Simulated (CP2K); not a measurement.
# SiCNCl2F (SMILES N#C[Si](F)(Cl)Cl) at PBE/TZV2P-MOLOPT-PBE-GTH (core potential)

Aim: the energy change on altering one bond length of SiCNCl2F at PBE/TZV2P-MOLOPT-PBE-GTH (core potential), from 2 runs. 

Program for the calculation: CP2K 2026.2.

## (1) The molecule

The species is SiCNCl2F (6 atoms), meant as a singlet with charge 0. SMILES: `N#C[Si](F)(Cl)Cl`. Geometry: relaxed at PBE0-D4/def2-TZVP.

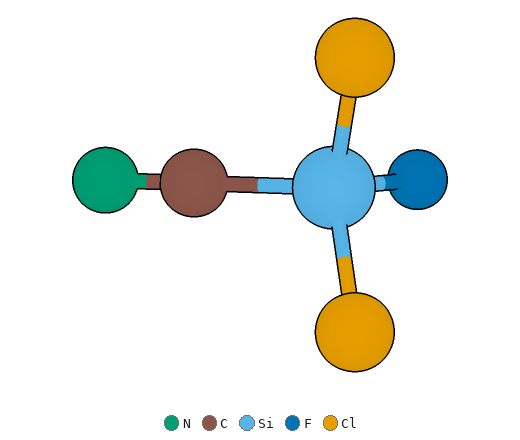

The structure, seen from a chosen angle (nitrogen teal, carbon brown, silicon blue, fluorine blue, chlorine amber).

## (2) The energy at PBE/TZV2P-MOLOPT-PBE-GTH (core potential)

The input, job.inp:

```
&GLOBAL
   PROJECT job
   RUN_TYPE ENERGY
   PRINT_LEVEL MEDIUM
&END GLOBAL

&FORCE_EVAL
   METHOD QUICKSTEP
   &DFT
      BASIS_SET_FILE_NAME BASIS_MOLOPT_UZH
      POTENTIAL_FILE_NAME POTENTIAL_UZH
      &QS
         METHOD GPW
         EPS_DEFAULT 1.0E-10
      &END QS
      &MGRID
         CUTOFF 400
         REL_CUTOFF 50
         NGRIDS 4
      &END MGRID
      &POISSON
         PERIODIC NONE
         POISSON_SOLVER MULTIPOLE
      &END POISSON
      &SCF
         SCF_GUESS ATOMIC
         EPS_SCF 1.0E-06
         MAX_SCF 150
         ADDED_MOS 5
         &DIAGONALIZATION
            ALGORITHM STANDARD
         &END DIAGONALIZATION
         &MIXING
            METHOD PULAY_MIXING
            ALPHA 0.3
            NBUFFER 4
         &END MIXING
      &END SCF
      &XC
         &XC_FUNCTIONAL PBE
         &END XC_FUNCTIONAL
      &END XC
      &PRINT
         &MOMENTS
            PERIODIC F
            REFERENCE COM
            MAX_MOMENT 1
         &END MOMENTS
         &MO ON
            ENERGIES T
            OCCUPATION_NUMBERS T
            NDIGITS 6
            &EACH
               QS_SCF 0
            &END EACH
            ADD_LAST NUMERIC
         &END MO
         &HIRSHFELD OFF
         &END HIRSHFELD
      &END PRINT
   &END DFT
   &SUBSYS
      &CELL
         ABC 10.2 9.8 9.9
         PERIODIC NONE
      &END CELL
      &COORD
         N      1.752600    -1.361000     1.114200
         C      0.923100    -0.763300     0.585900
         Si    -0.381900     0.210300    -0.249400
         F     -1.471500    -0.801900    -0.758800
         Cl     0.422900     1.177100    -1.812500
         Cl    -1.203100     1.474700     1.074300
      &END COORD
      &TOPOLOGY
         &CENTER_COORDINATES
         &END CENTER_COORDINATES
      &END TOPOLOGY
      &KIND N
         BASIS_SET TZV2P-MOLOPT-PBE-GTH-q5
         POTENTIAL GTH-PBE-q5
      &END KIND
      &KIND C
         BASIS_SET TZV2P-MOLOPT-PBE-GTH-q4
         POTENTIAL GTH-PBE-q4
      &END KIND
      &KIND Si
         BASIS_SET TZV2P-MOLOPT-PBE-GTH-q4
         POTENTIAL GTH-PBE-q4
      &END KIND
      &KIND F
         BASIS_SET TZV2P-MOLOPT-PBE-GTH-q7
         POTENTIAL GTH-PBE-q7
      &END KIND
      &KIND Cl
         BASIS_SET TZV2P-MOLOPT-PBE-GTH-q7
         POTENTIAL GTH-PBE-q7
      &END KIND
   &END SUBSYS
&END FORCE_EVAL
```

Run with:

```console
$ OMP_NUM_THREADS=1 cp2k.psmp job.inp > job.out
```

What it wrote:

```text
CP2K| version string:                                       CP2K version 2026.2
[...]
 GLOBAL| Method name                                                        CP2K
[...]
 GLOBAL| Run type                                                         ENERGY
[...]
 DFT| Spin restricted Kohn-Sham (RKS) calculation                            RKS
 DFT| Multiplicity                                                             1
[...]
 DFT| Charge                                                                   0
[...]
 FUNCTIONAL| PBE:
 QS| Method:                                                                 GPW
[...]
 QS| Density cutoff [a.u.]:                                                200.0
[...]
 QS| Relative density cutoff [a.u.]:                                        25.0
[...]
                             - Atoms:                                          6
[...]
                             - Spherical basis functions:                    174
[...]
 Number of electrons:                                                         34
[...]
     1 NoMix/Diag. 0.30E+00    1.3     0.81986653       -73.6678974036 -7.37E+01
[...]
    24 Pulay/Diag. 0.30E+00    1.4     0.00000038       -73.8984725101 -5.31E-06
  *** SCF run converged in    24 steps ***
[...]
  Overlap energy of the core charge distribution:               0.00000787137639
  Self energy of the core charge distribution:               -180.19425783498571
  Core Hamiltonian energy:                                     47.17336166157747
  Hartree energy:                                              75.06319281775581
  Exchange-correlation energy:                                -15.94077702579832
  Total energy:                                               -73.89847251007434
[...]
                     Mulliken Population Analysis
 #  Atom  Element  Kind  Atomic population                           Net charge
       1     N        1          5.513244                             -0.513244
       2     C        2          3.711583                              0.288417
       3     Si       3          3.069604                              0.930396
       4     F        4          7.308957                             -0.308957
       5     Cl       5          7.198264                             -0.198264
       6     Cl       5          7.198347                             -0.198347
 # Total charge                             34.000000                 -0.000000
[...]
  Dipole moment [Debye]
    X= -0.1296527E+01 Y=  0.1722444E+01 Z= -0.9140496E+00  Total=      2.3416409
 ENERGY| Total FORCE_EVAL ( QS ) energy [hartree]            -73.898472510074342
[...]
```

Wall time 33 s (1 thread of Arm Neoverse V1, shared host); peak memory 1 GiB.

## (3) The distorted shape, same level

The input, gas.inp:

```
&GLOBAL
   PROJECT gas
   RUN_TYPE ENERGY
   PRINT_LEVEL MEDIUM
&END GLOBAL

&FORCE_EVAL
   METHOD QUICKSTEP
   &DFT
      BASIS_SET_FILE_NAME BASIS_MOLOPT_UZH
      POTENTIAL_FILE_NAME POTENTIAL_UZH
      CHARGE 0
      MULTIPLICITY 1
      # Quickstep
      &QS
         METHOD GPW
         EPS_DEFAULT 1.0E-10
      &END QS
      # real-space grids
      &MGRID
         CUTOFF 400
         REL_CUTOFF 50
         NGRIDS 4
      &END MGRID
      # cluster boundary conditions
      &POISSON
         PERIODIC NONE
         POISSON_SOLVER MULTIPOLE
      &END POISSON
      &SCF
         SCF_GUESS ATOMIC
         EPS_SCF 1.0E-06
         MAX_SCF 100
         ADDED_MOS 5
         &DIAGONALIZATION
            ALGORITHM STANDARD
         &END DIAGONALIZATION
         &MIXING
            METHOD BROYDEN_MIXING
            ALPHA 0.2
            NBUFFER 4
         &END MIXING
      &END SCF
      &XC
         &XC_FUNCTIONAL PBE
         &END XC_FUNCTIONAL
      &END XC
      # extra output
      &PRINT
         &MOMENTS
            PERIODIC F
            REFERENCE COM
            MAX_MOMENT 1
         &END MOMENTS
         &MO ON
            ENERGIES T
            OCCUPATION_NUMBERS T
            NDIGITS 6
            &EACH
               QS_SCF 0
            &END EACH
            ADD_LAST NUMERIC
         &END MO
         &HIRSHFELD OFF
         &END HIRSHFELD
      &END PRINT
   &END DFT
   &SUBSYS
      # box in angstrom
      &CELL
         ABC [angstrom] 10.2 10.3 11.2
         PERIODIC NONE
      &END CELL
      &COORD
         N      1.108776    -2.134420     2.364648
         C      0.279276    -1.536720     1.836348
         Si    -1.025724    -0.563120     1.001048
         F     -2.115324    -1.575320     0.491648
         Cl     0.422900     1.177100    -1.812500
         Cl    -1.846924     0.701280     2.324748
      &END COORD
      &TOPOLOGY
         &CENTER_COORDINATES
         &END CENTER_COORDINATES
      &END TOPOLOGY
      &KIND N
         BASIS_SET TZV2P-MOLOPT-PBE-GTH-q5
         POTENTIAL GTH-PBE-q5
      &END KIND
      &KIND C
         BASIS_SET TZV2P-MOLOPT-PBE-GTH-q4
         POTENTIAL GTH-PBE-q4
      &END KIND
      &KIND Si
         BASIS_SET TZV2P-MOLOPT-PBE-GTH-q4
         POTENTIAL GTH-PBE-q4
      &END KIND
      &KIND F
         BASIS_SET TZV2P-MOLOPT-PBE-GTH-q7
         POTENTIAL GTH-PBE-q7
      &END KIND
      &KIND Cl
         BASIS_SET TZV2P-MOLOPT-PBE-GTH-q7
         POTENTIAL GTH-PBE-q7
      &END KIND
   &END SUBSYS
&END FORCE_EVAL
```

Run with:

```console
$ OMP_NUM_THREADS=1 cp2k.psmp -i gas.inp > gas.out 2>&1
```

What it wrote:

```text
CP2K| version string:                                       CP2K version 2026.2
[...]
 GLOBAL| Method name                                                        CP2K
[...]
 GLOBAL| Run type                                                         ENERGY
[...]
 DFT| Spin restricted Kohn-Sham (RKS) calculation                            RKS
 DFT| Multiplicity                                                             1
[...]
 DFT| Charge                                                                   0
[...]
 FUNCTIONAL| PBE:
 QS| Method:                                                                 GPW
[...]
 QS| Density cutoff [a.u.]:                                                200.0
[...]
 QS| Relative density cutoff [a.u.]:                                        25.0
[...]
                             - Atoms:                                          6
[...]
                             - Spherical basis functions:                    174
[...]
 Number of electrons:                                                         34
[...]
     1 NoMix/Diag. 0.20E+00    1.6     0.85162049       -73.4740357332 -7.35E+01
[...]
    31 Broy./Diag. 0.20E+00    1.9     0.00000081       -73.7486617052 -2.96E-06
  *** SCF run converged in    31 steps ***
[...]
  Overlap energy of the core charge distribution:               0.00000786922734
  Self energy of the core charge distribution:               -180.19425783498571
  Core Hamiltonian energy:                                     46.83936016930206
  Hartree energy:                                              75.36499298391740
  Exchange-correlation energy:                                -15.75876489267934
  Total energy:                                               -73.74866170521823
[...]
                     Mulliken Population Analysis
 #  Atom  Element  Kind  Atomic population                           Net charge
       1     N        1          5.479862                             -0.479862
       2     C        2          3.685450                              0.314550
       3     Si       3          3.128632                              0.871368
       4     F        4          7.265193                             -0.265193
       5     Cl       5          7.335730                             -0.335730
       6     Cl       5          7.105133                             -0.105133
 # Total charge                             34.000000                 -0.000000
[...]
  Dipole moment [Debye]
    X= -0.3093542E+01 Y= -0.6592835E+00 Z=  0.3493783E+01  Total=      4.7128738
 ENERGY| Total FORCE_EVAL ( QS ) energy [hartree]            -73.748661705218225
[...]
```

Wall time 57 s (1 thread of Arm Neoverse V1, shared host); peak memory 1.3 GiB.

## (4) Outcome

Level: PBE/TZV2P-MOLOPT-PBE-GTH (core potential).

| quantity | value |
| --- | --- |
| first shape: total energy | -73.89847 Eh |
| first shape: dipole moment | 2.34 D |
| first shape: HOMO energy | -8.73 eV |
| first shape: LUMO energy | -2.38 eV |
| first shape: HOMO–LUMO gap | 6.35 eV |
| distorted shape: total energy | -73.74866 Eh |
| distorted shape: dipole moment | 4.71 D |
| distorted shape: HOMO energy | -6.70 eV |
| distorted shape: LUMO energy | -6.34 eV |
| distorted shape: HOMO–LUMO gap | 0.36 eV |
| energy change with the Si3–Cl5 bond stretched from 2.006 to 3.611 Å | 4.077 eV |

**Reading.** One bond (distorted shape) is far stretched, which a spin-restricted single reference describes badly; a broken-symmetry solution may lie lower. With the Si3–Cl5 bond stretched from 2.006 to 3.611 Å the energy rises by 4.08 eV (94 kcal/mol). The first shape isn't relaxed at this level, so the change isn't measured from a minimum. A restricted reference can't describe the breaking bond well at this length.
